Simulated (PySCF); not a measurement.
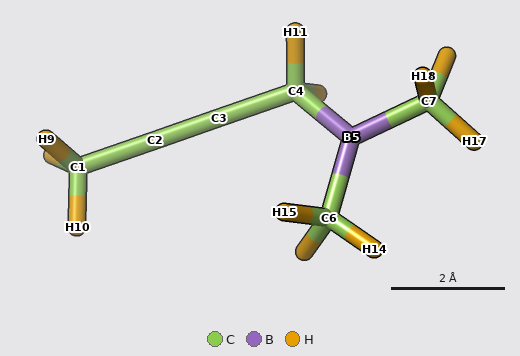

**Figure 1.** The structure (stick view, seen at a tilt; atoms are numbered from 1 in the order of the input).

NMR shielding calculation, with input and output: C₆H₁₁B

System: C₆H₁₁B, SMILES CC#CCB(C)C.
Method: GIAO OLYP/pcSseg-1 NMR shielding, non-relativistic, gas phase (PySCF 2.14.0).

The geometry comes from this level: GFN2-xTB. It belongs to a series of runs on one base structure; here: OLYP/pcSseg-1; grid level 3; aux def2-qzvpp-jkfit. Figures and captions count atoms from 1; the log counts them from 0 in places.

What the program printed:
```
final grid: 206648 points
cycle   1  E = -259.7618133126  dE =  4.457e-01  |g| = 7.285e-01  |ddm| = 4.149e+00
cycle   2  E = -259.6380837512  dE =  1.237e-01  |g| = 9.673e-01  |ddm| = 2.186e+00
cycle   3  E = -259.9101573838  dE = -2.721e-01  |g| = 1.042e-01  |ddm| = 1.374e+00
cycle   4  E = -259.9108765942  dE = -7.192e-04  |g| = 9.321e-02  |ddm| = 1.599e-01
cycle   5  E = -259.9129933100  dE = -2.117e-03  |g| = 1.885e-02  |ddm| = 8.055e-02
cycle   6  E = -259.9130798531  dE = -8.654e-05  |g| = 5.115e-03  |ddm| = 2.430e-02
cycle   7  E = -259.9130872620  dE = -7.409e-06  |g| = 5.891e-04  |ddm| = 7.518e-03
cycle   8  E = -259.9130873382  dE = -7.626e-08  |g| = 2.575e-04  |ddm| = 1.161e-03
cycle   9  E = -259.9130873560  dE = -1.777e-08  |g| = 5.997e-05  |ddm| = 4.126e-04
cycle  10  E = -259.9130873570  dE = -9.701e-10  |g| = 1.582e-05  |ddm| = 9.957e-05
converged SCF energy = -259.9130873570

GIAO shielding tensors (ppm)
atom      isotropic    diamagn.    paramagn.     s11        s22        s33       span
  0 C      177.139     254.586     -77.447    168.909    169.237    193.270     24.360
  1 C      108.035     267.566    -159.531     27.192     31.049    265.864    238.672
  2 C      103.481     261.387    -157.907     14.722     26.050    269.670    254.948
  3 C      160.195     256.443     -96.247    146.210    156.606    177.770     31.560
  4 B       11.747     189.815    -178.068    -48.368    -32.276    115.884    164.252
  5 C      168.751     251.916     -83.165    151.059    173.948    181.245     30.186
  6 C      168.780     249.918     -81.138    152.068    169.221    185.050     32.982
  7 H       29.681      27.462       2.219     24.635     28.006     36.402     11.767
  8 H       29.711      29.413       0.299     24.877     28.065     36.192     11.315
  9 H       29.655      31.993      -2.338     24.470     28.590     35.904     11.434
 10 H       29.151      31.311      -2.160     23.624     29.682     34.146     10.523
 11 H       29.584      30.951      -1.367     24.015     29.858     34.879     10.864
 12 H       30.327      33.182      -2.855     25.992     30.691     34.298      8.306
 13 H       30.742      31.278      -0.536     27.134     29.625     35.467      8.333
 14 H       30.717      32.788      -2.071     26.259     30.578     35.315      9.056
 15 H       30.871      29.989       0.883     27.182     30.322     35.110      7.928
 16 H       30.653      29.568       1.086     26.868     29.622     35.469      8.600
 17 H       31.057      29.473       1.584     28.036     29.157     35.978      7.942
```

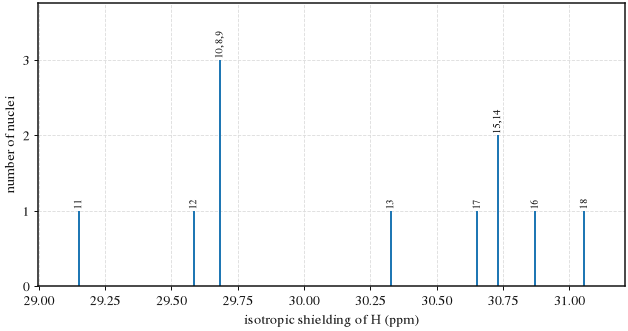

**Figure 2.** Isotropic shieldings of the hydrogen nuclei in this fixed geometry, labelled by atom number; shielding grows to the right, so chemical shift grows to the left. The least shielded is H11 (29.2 ppm), the most shielded H18 (31.1 ppm).

This output came from the following input.

Input:
```
{"job": {"kind": "nmr", "xc": "OLYP", "basis": "pcSseg-1", "pop": false, "scf": {"aux": "def2-qzvpp-jkfit"}, "grid": 3}, "charge": 0, "multiplicity": 1}
C      3.589029    -0.244738     0.182867
C      2.174793    -0.519329     0.342611
C      1.006636    -0.749419     0.479725
C     -0.410242    -1.010771     0.646358
B     -1.388339     0.102431     0.076458
C     -0.846888     1.192763    -0.920102
C     -2.893144     0.101356     0.546776
H      4.144773    -1.177313     0.079427
H      3.966080     0.294497     1.052510
H      3.755340     0.363694    -0.706693
H     -0.606406    -1.208878     1.705383
H     -0.645271    -1.946620     0.123254
H     -0.218567     0.752071    -1.692421
H     -1.619803     1.785072    -1.404266
H     -0.196212     1.881374    -0.380305
H     -3.238047    -0.853386     0.938646
H     -3.584197     0.417338    -0.231912
H     -2.998291     0.826176     1.355748
```

The first line tells a small driver script what to run in PySCF; the rest is the geometry in Å.

Command:
```bash
OMP_NUM_THREADS=1 python <driver script> task.json out
```

Key numbers:

```csv
quantity,value
outcome,converged
total energy,−259.913087 hartree
HOMO,−5.41 eV
LUMO,−1.15 eV
dipole moment,0.23 D
"isotropic shielding, C",103.5 to 177.1 ppm
"isotropic shielding, B",11.7 ppm
"isotropic shielding, H",29.2 to 31.1 ppm
hardware,"1 CPU thread, shared host"
wall time,29 s
peak memory,0.66 GiB
```

Notes:

Settings chosen away from the usual ones: OLYP/pcSseg-1; grid level 3; aux def2-qzvpp-jkfit.

Hardware: one thread of Arm Neoverse V1. The machine was shared with other jobs.
